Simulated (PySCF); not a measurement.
```xyz
13

C     1.4650    0.5427   -0.4931
C     0.6746   -0.6408    0.0760
O    -0.2087   -0.2789    1.0420
Ge   -2.0911   -0.0074    0.5137
F    -3.8958    0.1362    0.0986
H     0.7761    1.2716   -0.9488
H     2.2019    0.2300   -1.2559
H     1.9997    1.0601    0.3212
H     1.4208   -1.3852    0.4591
H     0.1820   -1.1634   -0.7896
H    -1.9890   -1.3405   -0.3011
H    -2.3891    0.0851    2.0355
H    -1.7533    1.3053   -0.2640
```

Geometry: PBE0-D3(BJ)/def2-SVP.

Method: DFT single point, gas phase, functional PBE0 (PySCF).

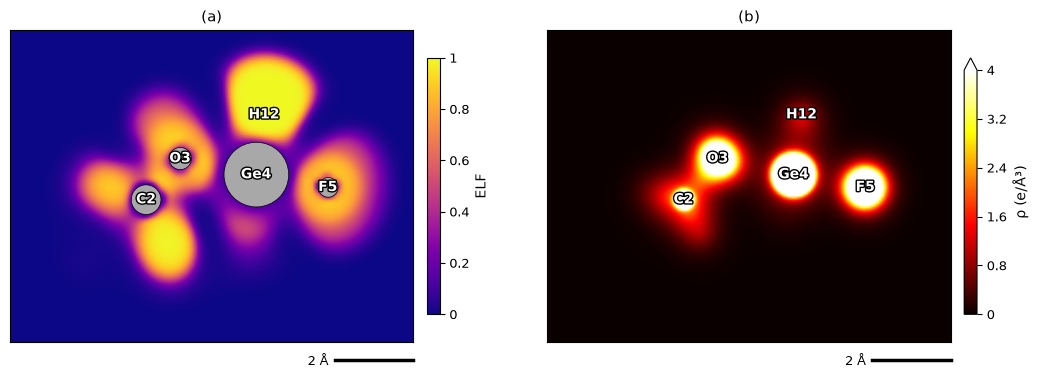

C2H8FGeO (charge −1). (a) ELF; (b) total electron density on the plane of atoms C2, O3 and Ge4. Grey discs cover the atomic cores in the ELF map.

**Interpret the plot.**

The section cuts through C, O, Ge, F and H sites. C–O (1.36 Å): the density is about 2.3 e/Å³ at the midpoint, with its minimum of 2 e/Å³ about 0.5 Å from C; the ELF peaks at about 0.90 between the atoms (a polar covalent bond). Ge–F (1.86 Å): the density is about 0.68 e/Å³ at the midpoint; the ELF peaks at about 0.85 in the valence shell of F, 0.6 Å from its nucleus, and is about 0.20 at the midpoint. Ge–O (1.97 Å): ρ at the midpoint is about 0.61 e/Å³; the ELF peaks at about 0.90 in the valence shell of O, 0.6 Å from its nucleus, and is about 0.30 at the midpoint. Ge–H (1.55 Å): ρ at the midpoint is about 1 e/Å³; the ELF climbs to about 1 towards the hydrogen. The ELF also peaks beside F5 and O3, away from the bonds: lone-pair regions.

Run time: the PySCF run behind this (13 atoms in its input) took 20 s on one thread of Arm Neoverse N1, with a peak memory of 0.6 GiB. The host was shared, so the time is rough.
